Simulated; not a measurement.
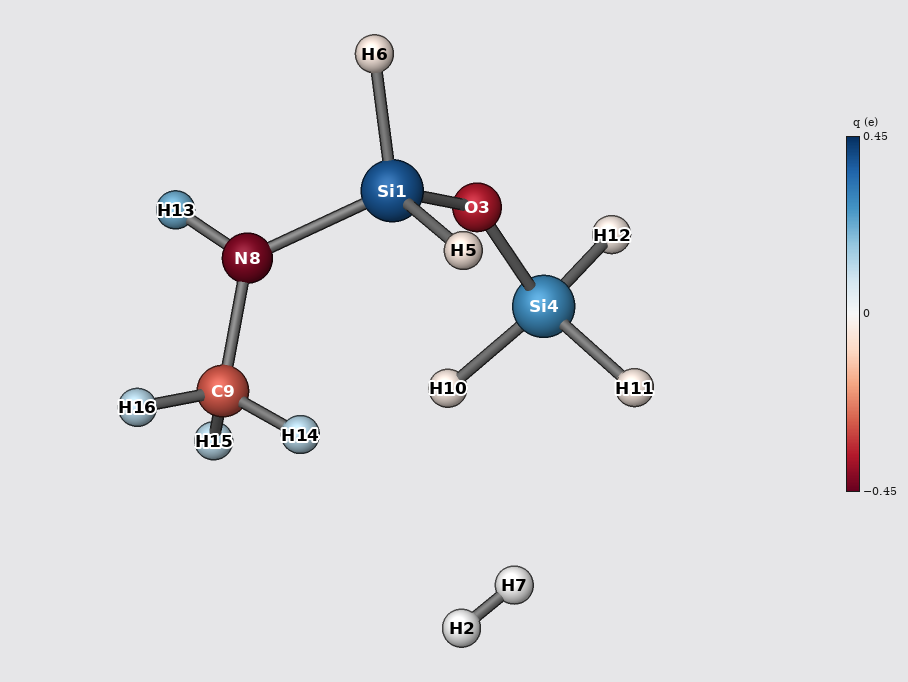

Atoms are coloured by their Mulliken charges. The computed structure is the end point of a PBE0-D4/def2-TZVP optimisation. No frequency run is at hand to confirm it as a minimum. Level of theory: RKS PBE0-D4/def2-TZVP.

> Which atom carries the highest charge (most positive or least negative)?

Si1 (0.38 e).

> And the lowest?

N8 (−0.42 e).

Give the Mulliken charges atom by atom.

```tsv
atom	value (e)
Si1	0.38
H2	0.00
O3	−0.36
Si4	0.28
H5	−0.05
H6	−0.04
H7	0.00
N8	−0.42
C9	−0.28
H10	−0.04
H11	−0.04
H12	−0.03
H13	0.22
H14	0.13
H15	0.13
H16	0.13
```

Mulliken values depend strongly on the basis set and can even reverse the polarity of a bond.

Time and hardware: the PBE0-D4/def2-TZVP run behind this (16 atoms in its input) took 18 min of wall time on 8 threads of Intel Xeon at 2.5 GHz. The host was shared, and the program was a development build.
